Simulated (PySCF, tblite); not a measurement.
# C2H7ClGe2O: geometry, infrared bands and NMR shifts

Wanted: the infrared bands and NMR shifts of C2H7ClGe2O (`[CH3][Ge@H]([Cl])[GeH2][CH]=O`), by calculation.

The runs use tblite 0.8.0 and PySCF 2.14.0, with density-fitted response routines of our own; the level of theory stands in each step. All values are computed, except where a source is named. Atoms are numbered from 0 throughout.

## 1. The molecule as given

13 atoms, charge 0, multiplicity 1; geometry from: force field or distance geometry start.

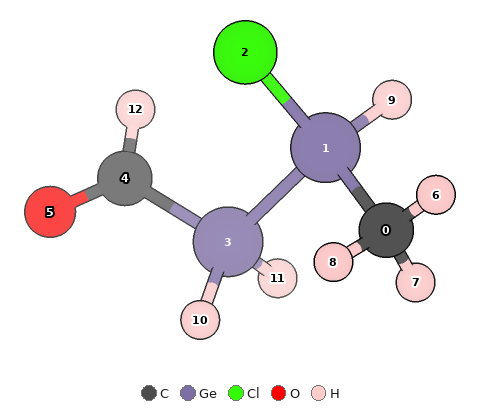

As it starts; carbon dark grey, germanium purple, chlorine green, oxygen red, hydrogen pink, atoms numbered.

## 2. Optimising the geometry with GFN2-xTB

What the job is given:

```
{"job": {"kind": "relax", "xc": "GFN2-xTB", "basis": "xTB"}, "charge": 0, "multiplicity": 1}
C     -2.239400     0.552400     0.440000
Ge    -0.875700    -0.780100     0.014000
Cl    -0.417000    -2.007700     1.740900
Ge     1.060000     0.528600    -0.538900
C      2.685700    -0.419100    -0.174200
O      3.688700     0.122800     0.279700
H     -3.195300     0.066100     0.653400
H     -2.272300     1.229200    -0.445300
H     -1.858600     1.138000     1.316300
H     -1.292700    -1.649000    -1.187000
H      0.978200     1.821800     0.326300
H      1.044700     0.887800    -2.036200
H      2.689300    -1.490200    -0.406500
```

Run with:

```
$ OMP_NUM_THREADS=1 python probes_run.py task.json out
```

This one command runs all jobs of the session in turn.

The log of the run:

```text
step      E/eV     max force
  0    -552.85445    2.587
  1    -552.92030    2.982
  2    -552.99459    0.428
  3    -553.02222    0.401
  4    -553.04402    0.420
  5    -553.05746    0.436
  6    -553.07206    0.428
  7    -553.08496    0.482
  8    -553.09857    0.443
  9    -553.11087    0.375
 10    -553.11973    0.269
 11    -553.12382    0.131
 12    -553.12612    0.132
 13    -553.12846    0.135
 14    -553.13112    0.168
 15    -553.13384    0.155
 16    -553.13664    0.145
 17    -553.14014    0.183
 18    -553.14544    0.213
 19    -553.15260    0.260
 20    -553.15917    0.245
 21    -553.16370    0.180
 22    -553.16690    0.174
 23    -553.17005    0.173
 24    -553.17363    0.167
 25    -553.17637    0.131
 26    -553.17788    0.087
 27    -553.17882    0.084
 28    -553.17987    0.096
 29    -553.18102    0.118
 30    -553.18207    0.095
 31    -553.18284    0.071
 32    -553.18336    0.049
 33    -553.18374    0.050
 34    -553.18403    0.043
 35    -553.18429    0.045
 36    -553.18456    0.045
 37    -553.18485    0.053
 38    -553.18516    0.052
 39    -553.18549    0.047
 40    -553.18581    0.046
 41    -553.18612    0.047
 42    -553.18638    0.049
 43    -553.18660    0.039
 44    -553.18680    0.044
 45    -553.18701    0.041
 46    -553.18723    0.042
 47    -553.18748    0.049
 48    -553.18770    0.040
 49    -553.18788    0.034
 50    -553.18801    0.030
 51    -553.18815    0.033
 52    -553.18832    0.037
 53    -553.18853    0.037
 54    -553.18870    0.030
 55    -553.18881    0.023
 56    -553.18887    0.019
 57    -553.18892    0.021
 58    -553.18898    0.020
 59    -553.18905    0.022
 60    -553.18912    0.022
 61    -553.18921    0.035
 62    -553.18934    0.036
 63    -553.18954    0.049
 64    -553.18984    0.051
 65    -553.19007    0.034
 66    -553.19022    0.041
 67    -553.19030    0.027
 68    -553.19036    0.030
 69    -553.19041    0.031
 70    -553.19046    0.036
 71    -553.19054    0.039
 72    -553.19060    0.032
 73    -553.19072    0.039
 74    -553.19083    0.034
 75    -553.19092    0.022
 76    -553.19098    0.021
 77    -553.19104    0.023
 78    -553.19110    0.021
 79    -553.19115    0.067
 80    -553.19120    0.016
 81    -553.19123    0.012
 82    -553.19127    0.009
```

Along the way: (not every step is listed)

```csv
step,energy from step 0 (eV),largest force (eV/Å)
0,0.0000,2.5873
1,-0.0658,2.9819
2,-0.1401,0.4277
3,-0.1678,0.4014
4,-0.1896,0.4197
5,-0.2030,0.4361
6,-0.2176,0.4283
7,-0.2305,0.4825
8,-0.2441,0.4428
14,-0.2767,0.1682
20,-0.3047,0.2450
26,-0.3234,0.0870
32,-0.3289,0.0494
38,-0.3307,0.0521
44,-0.3323,0.0437
50,-0.3336,0.0301
56,-0.3344,0.0191
62,-0.3349,0.0358
68,-0.3359,0.0296
74,-0.3364,0.0345
77,-0.3366,0.0234
78,-0.3366,0.0206
79,-0.3367,0.0667
80,-0.3367,0.0165
81,-0.3368,0.0121
82,-0.3368,0.0086
```

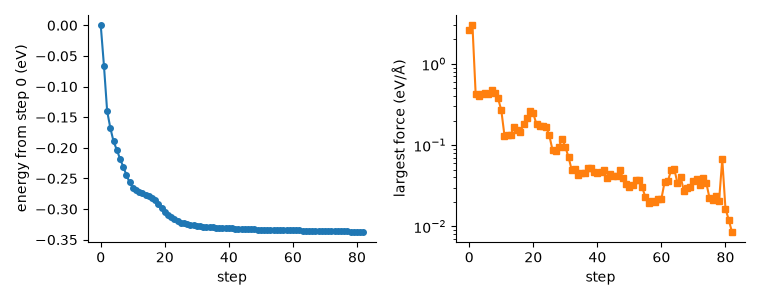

Energy and force, step by step.

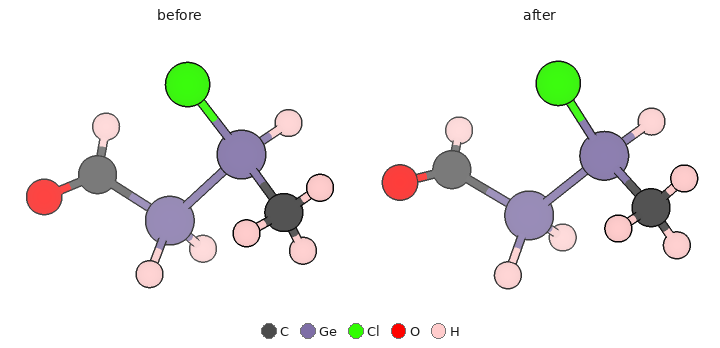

Before and after, at one scale.

Distances of close pairs at the start and the end, largest changes first:

| bond | before (Å) | after (Å) | change (Å) |
| --- | --- | --- | --- |
| Ge3–C4 | 1.917 | 2.000 | +0.083 |
| Ge1–Cl2 | 2.168 | 2.113 | -0.055 |
| Ge3–H10 | 1.558 | 1.509 | -0.049 |
| Ge1–Ge3 | 2.401 | 2.441 | +0.040 |
| C0–H8 | 1.121 | 1.087 | -0.033 |
| C0–Ge1 | 1.954 | 1.986 | +0.033 |
| C4–O5 | 1.227 | 1.197 | -0.030 |
| C0–H7 | 1.115 | 1.086 | -0.029 |

The next job starts from the end point, and lists it.

## 3. Vibrational analysis with GFN2-xTB

What the job is given:

```
{"job": {"kind": "ir", "xc": "GFN2-xTB", "basis": "xTB"}, "charge": 0, "multiplicity": 1}
C     -2.388616     0.555450     0.510730
Ge    -0.894002    -0.657681     0.021589
Cl    -0.574174    -1.949343     1.662966
Ge     1.167179     0.500415    -0.586423
C      2.885740    -0.434386    -0.169739
O      3.665851    -0.033569     0.644440
H     -3.277051    -0.024210     0.747913
H     -2.620965     1.232861    -0.305901
H     -2.119034     1.144188     1.384395
H     -1.342830    -1.576221    -1.123717
H      1.251084     1.884600     0.007777
H      1.153751     0.730386    -2.083552
H      3.088679    -1.372005    -0.728207
```

The log of the run:

```text
mode    cm-1     km/mol
  1      -9.4      0.58
  2      38.1      2.60
  3      66.7      5.20
  4     102.0      1.49
  5     110.8      2.48
  6     113.0      0.87
  7     145.4      4.72
  8     213.1     11.32
  9     233.5      5.48
 10     344.2     15.82
 11     370.7     55.78
 12     487.7      9.43
 13     542.8    380.37
 14     554.6      9.93
 15     587.2     37.23
 16     614.5    172.24
 17     670.1     63.53
 18     756.4    302.32
 19     779.1    124.21
 20     806.9     48.91
 21     832.0    172.18
 22    1305.1      6.90
 23    1328.8     59.33
 24    1443.4      0.78
 25    1445.9      1.54
 26    1731.7    464.70
 27    1743.5    275.45
 28    1871.6    329.67
 29    1958.6    531.90
 30    2681.8    133.30
 31    3009.4     13.98
 32    3014.0     11.17
 33    3024.0     18.10
```

The strongest bands and the atoms that carry them (share of the mass-weighted mode):

```csv
cm⁻¹,km/mol,atoms
543,380.4,"H11 42 %, H10 19 %, H9 15 %"
614,172.2,H9 70 %
756,302.3,"H6 32 %, H7 29 %, C0 13 %"
832,172.2,"H11 41 %, H10 38 %, H12 10 %"
1732,464.7,H9 97 %
1744,275.4,"C4 55 %, O5 42 %"
1872,329.7,"H11 73 %, H10 26 %"
1959,531.9,"H10 72 %, H11 26 %"
```

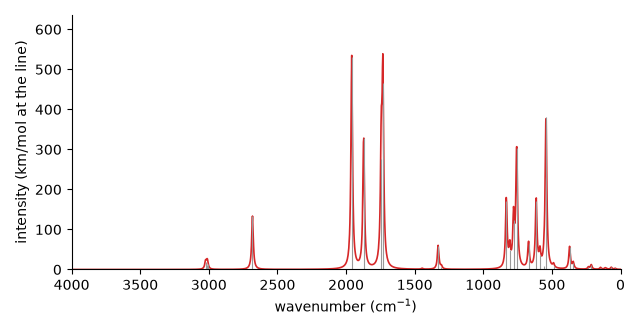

The infrared spectrum from these modes, unscaled. Lines are broadened to a width of 14 cm⁻¹ (Lorentzian).

## 4. NMR shieldings: PBE0/pcSseg-1

Settings changed since step 3:

```diff
@@ -1,2 +1,2 @@
-{"job": {"kind": "ir", "xc": "GFN2-xTB", "basis": "xTB"}, "charge": 0, "multiplicity": 1}
+{"job": {"kind": "nmr", "xc": "PBE0", "basis": "pcSseg-1"}, "charge": 0, "multiplicity": 1}
 C     -2.388616     0.555450     0.510730
```

Method: GIAO PBE0/pcSseg-1 NMR shielding, non-relativistic, gas phase.

The log of the run:

```text
coarse grid: 53992 points
cycle   1  E = -4768.3399477075  dE = -8.116e-01  |g| = 1.426e+00  |ddm| = 3.444e+00
cycle   2  E = -4767.6181854445  dE =  7.218e-01  |g| = 2.306e+00  |ddm| = 2.569e+00
cycle   3  E = -4768.4932589808  dE = -8.751e-01  |g| = 5.885e-01  |ddm| = 2.263e+00
cycle   4  E = -4768.5548586826  dE = -6.160e-02  |g| = 1.190e-01  |ddm| = 3.816e-01
cycle   5  E = -4768.5565818271  dE = -1.723e-03  |g| = 3.611e-02  |ddm| = 1.179e-01
cycle   6  E = -4768.5569307794  dE = -3.490e-04  |g| = 1.052e-02  |ddm| = 5.018e-02
cycle   7  E = -4768.5569560681  dE = -2.529e-05  |g| = 2.755e-03  |ddm| = 9.087e-03
cycle   8  E = -4768.5569578157  dE = -1.748e-06  |g| = 8.890e-04  |ddm| = 3.576e-03
final grid: 109056 points
cycle   9  E = -4768.5569816165  dE =  2.466e-07  |g| = 1.531e-03  |ddm| = 2.283e-03
cycle  10  E = -4768.5569803068  dE =  1.310e-06  |g| = 3.049e-03  |ddm| = 2.749e-03
cycle  11  E = -4768.5569820641  dE = -1.757e-06  |g| = 2.665e-04  |ddm| = 1.830e-03
cycle  12  E = -4768.5569820784  dE = -1.430e-08  |g| = 2.296e-05  |ddm| = 1.991e-04
cycle  13  E = -4768.5569820785  dE = -1.237e-10  |g| = 5.716e-06  |ddm| = 2.484e-05
converged SCF energy = -4768.5569820785

GIAO shielding tensors (ppm)
atom      isotropic    diamagn.    paramagn.     s11        s22        s33       span
  0 C      178.896     251.215     -72.319    162.978    180.136    193.575     30.598
  1 Ge    1329.535    2755.825   -1426.290   1195.230   1309.454   1483.922    288.692
  2 Cl    1009.394    1149.432    -140.038    950.558   1025.117   1052.507    101.949
  3 Ge    1593.397    2756.031   -1162.634   1503.572   1603.190   1673.429    169.856
  4 C      -45.559     252.073    -297.633   -148.528    -77.300     89.149    237.676
  5 O     -585.352     397.681    -983.032  -1588.002   -536.817    368.764   1956.766
  6 H       30.550      28.046       2.504     25.476     27.655     38.518     13.042
  7 H       31.233      30.037       1.196     26.037     28.088     39.575     13.538
  8 H       30.676      30.270       0.406     26.011     28.440     37.576     11.565
  9 H       25.603      28.561      -2.958     18.975     20.950     36.886     17.911
 10 H       27.830      29.680      -1.850     21.419     23.222     38.848     17.430
 11 H       27.376      29.217      -1.840     21.429     22.277     38.422     16.993
 12 H       19.401      27.089      -7.688     12.641     19.188     26.374     13.733
```

Wall time 37 s (1 thread of Arm Neoverse V1, shared host); peak memory 0.92 GiB.

Shifts follow as δ = σ(reference) − σ, with reference shieldings (ppm) from runs at the same level and on the same kind of geometry: ¹H TMS 31.72, ¹³C TMS 186.9, ¹⁷O H2O 336.1, ⁷³Ge GeMe4 1331, ³⁵Cl HCl 950. The references are single molecules in the gas phase, so shifts against H2O, NH3, PH3, H3PO4 or CFCl3 are not on the usual liquid scales and can be off by tens of ppm. Atoms listed in one row are averaged.

```
     atoms                                  environment  σ (ppm)  δ (ppm)
        C4                              carbonyl carbon    -45.6    232.5
        C0                   methyl carbon bonded to Ge    178.9      8.0
       H12                hydrogen on a carbonyl carbon    19.40    12.32
        H9  hydrogen on a germanium bonded to C, Cl, Ge    25.60     6.11
       H11      hydrogen on a germanium bonded to C, Ge    27.38     4.34
       H10      hydrogen on a germanium bonded to C, Ge    27.83     3.89
H6, H7, H8     hydrogen on a methyl carbon bonded to Ge    30.82     0.90
       Ge1             germanium bonded to C, Cl, Ge, H     1330        1
       Ge3               germanium bonded to C, Ge, 2 H     1593     -262
       Cl2                        chlorine bonded to Ge     1009      -60
        O5                              carbonyl oxygen   -585.4    921.4
```

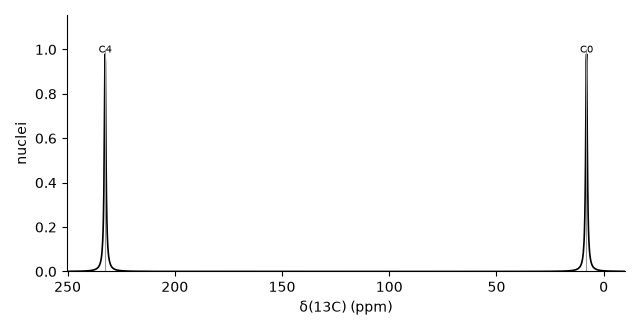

¹³C lines at the computed shifts, without couplings. Lines are broadened to a width of 0.90 ppm (Lorentzian).

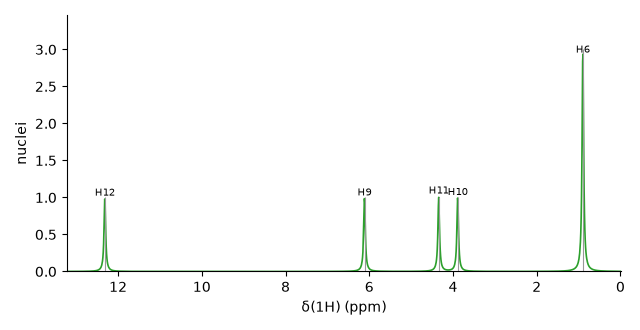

¹H lines at the computed shifts, without couplings. Lines are broadened to a width of 0.05 ppm (Lorentzian).

Charges from the same density, by scheme (e):

| atoms | Mulliken | IAO | Hirshfeld | ESP fit |
| --- | --- | --- | --- | --- |
| C0 | -0.53 | -0.67 | -0.20 | -0.42 |
| Ge1 | 0.36 | 0.59 | 0.30 | 0.38 |
| Cl2 | -0.33 | -0.32 | -0.17 | -0.23 |
| Ge3 | 0.18 | 0.28 | 0.22 | 0.05 |
| C4 | 0.01 | 0.07 | 0.06 | 0.37 |
| O5 | -0.31 | -0.33 | -0.20 | -0.39 |

Mulliken charges:

C0 -0.53; Ge1 0.36; Cl2 -0.33; Ge3 0.18; C4 0.01; O5 -0.31; H6 0.15; H7 0.14; H8 0.15; H9 0.03; H10 0.03; H11 0.01; H12 0.11

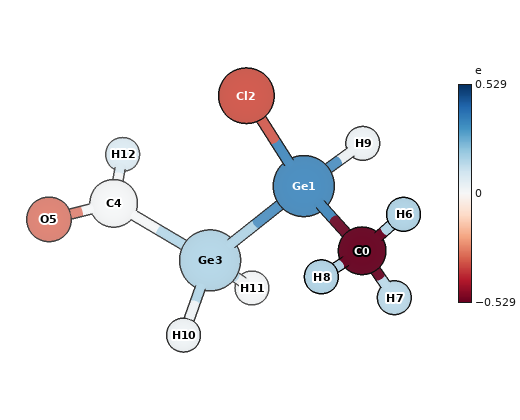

Mulliken charges, as colours on the atoms.

Mayer bond orders: C0–Ge1 1.01, Ge1–Cl2 0.95, Ge1–Ge3 0.89, Ge3–C4 0.83, C4–O5 1.97.

## 5. What came out

```
                                                              quantity                              value
                             strongest single infrared mode (GFN2-xTB)              1959 cm⁻¹, 532 km/mol
                                          zero-point energy (GFN2-xTB)                      47.1 kcal/mol
                                ¹³C shifts against TMS (PBE0/pcSseg-1)                     232.5, 8.0 ppm
¹H shifts against TMS (PBE0/pcSseg-1, means over atoms taken as alike)  12.32, 6.11, 4.34, 3.89, 0.90 ppm
                             ⁷³Ge shifts against GeMe4 (PBE0/pcSseg-1)                        1, -262 ppm
                               ³⁵Cl shifts against HCl (PBE0/pcSseg-1)                            -60 ppm
                                ¹⁷O shifts against H2O (PBE0/pcSseg-1)                          921.4 ppm
```

The optimisation took 82 steps and gained 0.337 eV; among the close pairs (by a distance rule), Ge3–C4 changed most, from 1.917 to 2.000 Å. The lowest mode is slightly imaginary (9i cm⁻¹), a soft motion within the noise of the Hessian, so the minimum is not strictly shown. The strongest single mode, at 1959 cm⁻¹, moves mainly H10. Unscaled tight-binding wavenumbers are off by several per cent, some by more. Its intensities can rank the bands wrongly. At PBE0/pcSseg-1: Shielding is most anisotropic at O5 (span 1957 ppm, paramagnetic term -983 ppm). Spin-orbit coupling is left out, which matters for shieldings and couplings at and beside the heavy atoms.
